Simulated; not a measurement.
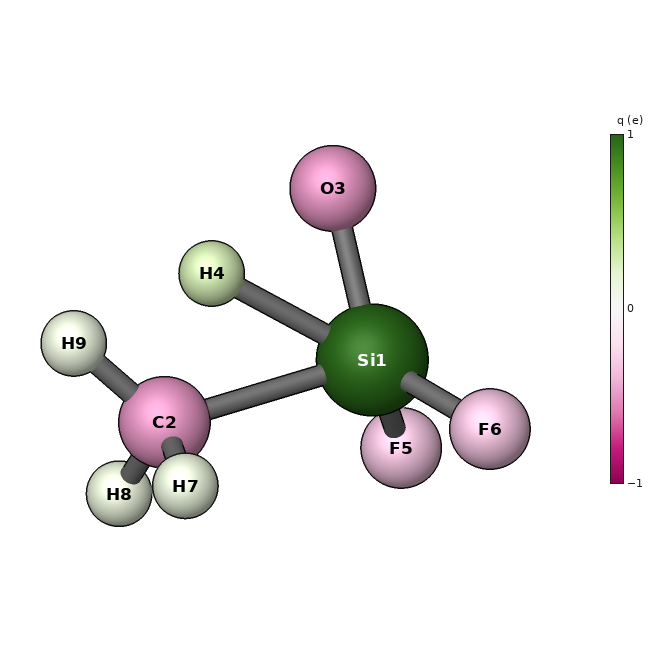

Atoms are coloured by their Mulliken charges. Geometry: start. Method: RKS PBE0-D4/def2-SVP.

List the Mulliken charges.

```json
{"atom": "Si1", "value (e)": "0.98"}
{"atom": "C2", "value (e)": "−0.49"}
{"atom": "O3", "value (e)": "−0.49"}
{"atom": "H4", "value (e)": "0.27"}
{"atom": "F5", "value (e)": "−0.32"}
{"atom": "F6", "value (e)": "−0.32"}
{"atom": "H7", "value (e)": "0.13"}
{"atom": "H8", "value (e)": "0.13"}
{"atom": "H9", "value (e)": "0.12"}
```

Mulliken values depend strongly on the basis set and can even reverse the polarity of a bond.

The PBE0-D4/def2-SVP run behind this (9 atoms in its input) took 90 s on 4 threads of Intel Xeon at 2.5 GHz. The host was shared with other jobs. The program was a development build.
